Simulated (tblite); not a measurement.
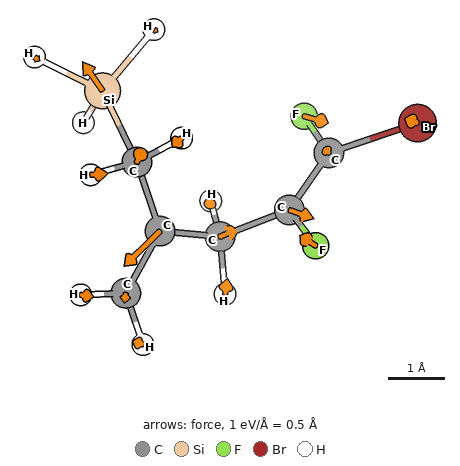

Starting geometry of C$_{6}$H$_{9}$BrF$_{2}$Si with the computed forces as orange arrows. Style: ball-and-stick. Shown at a tilt.

Method: tblite, GFN2-xTB geometry optimisation, gas phase. 

> What follows when this structure is relaxed?

It isn't relaxed: the largest force vector, on a C atom, is 2.22 eV/Å. The final displacements have little in common with the starting forces (cosine between the two patterns 0.10). Over 189 geometry steps the energy falls by 42.9 kJ/mol. The largest move after the best rigid fit is that of an H atom, 1.75 Å. By element the largest moves are H 1.75 Å, F 1.12 Å, Br 0.75 Å, C 0.55 Å, Si 0.53 Å. Near-neighbour distances that change, for instance: C–C 1.471 → 1.516 Å, C–Si 1.871 → 1.914 Å, C–F 1.372 → 1.338 Å, Br–C 1.921 → 1.887 Å. Bond angles that change, for instance: C–C–C 124.7° → 115.6°, F–C–Br 121.3° → 113.4°, C–C–C 117.5° → 123.6°. Among other motions, groups turn about C–Si by about 40°, C–C by about 25°.

Cost: the GFN2-xTB geometry optimisation behind this (19 atoms in its input) took 3.5 s (wall time) on one thread of Arm Neoverse N1, with a peak memory of 0.18 GiB. The host was shared with other jobs, which can slow a run.
